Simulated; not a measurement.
# Mg/MoSe₂/Mg, plane by plane

A film of MoSe₂ between Mg on both sides, with empty space beyond the electrodes. The atoms were relaxed with PBE with D3(BJ) dispersion.

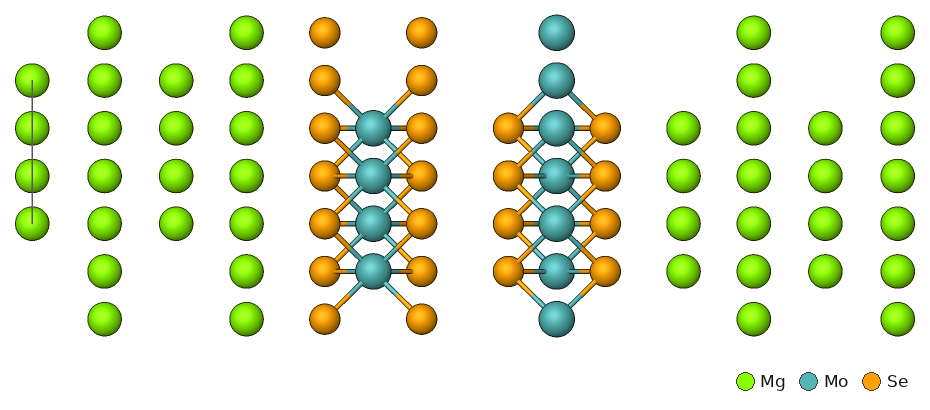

Left to right the picture shows four planes of Mg, six planes that each hold Mo or Se, and four planes of Mg. From its first to its last plane the MoSe₂ film measures 9.70 Å. On both sides the electrode's nearest plane stands 2.71 Å away. To share one net in the plane, the materials are stretched (+) or compressed (−) along the interface: Mg by +3.5 %.

| plane | atoms | distance to the next (Å) |
| --- | --- | --- |
| 1 | 1 Mg | 2.50 |
| 2 | 1 Mg | 2.47 |
| 3 | 1 Mg | 2.43 |
| 4 | 1 Mg | 2.71 |
| 5 | 1 Se | 1.68 |
| 6 | 1 Mo | 1.67 |
| 7 | 1 Se | 3.00 |
| 8 | 1 Se | 1.67 |
| 9 | 1 Mo | 1.68 |
| 10 | 1 Se | 2.70 |
| 11 | 1 Mg | 2.43 |
| 12 | 1 Mg | 2.48 |
| 13 | 1 Mg | 2.50 |
| 14 | 1 Mg |  |

Run time: 44 s on 4 threads of Arm Neoverse V2, shared host (relaxation of atoms, PBE+D3(BJ), Mg4MoSe2, 14 atoms, k-mesh 8×8×1, cutoff 420 eV).
